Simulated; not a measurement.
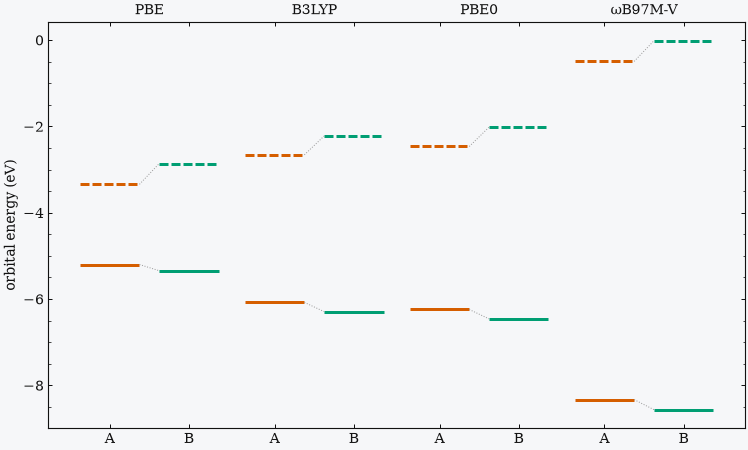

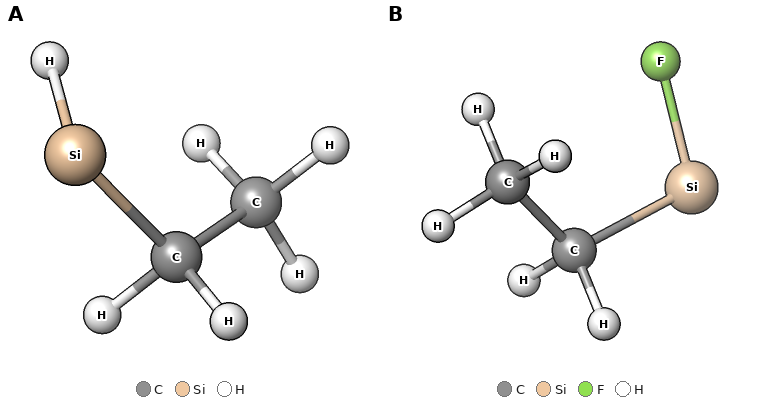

One change: A, C₂H₆Si (SMILES CC[SiH]), becomes B, C₂H₅FSi (SMILES CC[Si]F). H on Si is replaced by F. HOMO (solid) and LUMO (dashed) computed in def2-TZVPP at PBE0-D4/def2-TZVP geometries, both minima by their frequencies, gas phase.

What does the change do to HOMO and LUMO?

PBE: the HOMO falls by 0.14 eV, the LUMO rises by 0.48 eV, and the separation goes from 1.86 to 2.48 eV. B3LYP: the HOMO falls by 0.21 eV, the LUMO rises by 0.44 eV, and the separation goes from 3.42 to 4.07 eV. PBE0: the HOMO falls by 0.22 eV, the LUMO rises by 0.45 eV, and the separation goes from 3.78 to 4.44 eV. ωB97M-V: the HOMO falls by 0.23 eV, the LUMO rises by 0.48 eV, and the separation goes from 7.84 to 8.55 eV.

Do the functionals agree on the effect?

They agree on the direction for both levels; the HOMO shift lies between −0.23 and −0.14 eV and the LUMO shift between 0.44 and 0.48 eV, while the separations themselves differ by up to 6.1 eV between functionals.

Known limits of this run: one conformer of each flexible molecule.
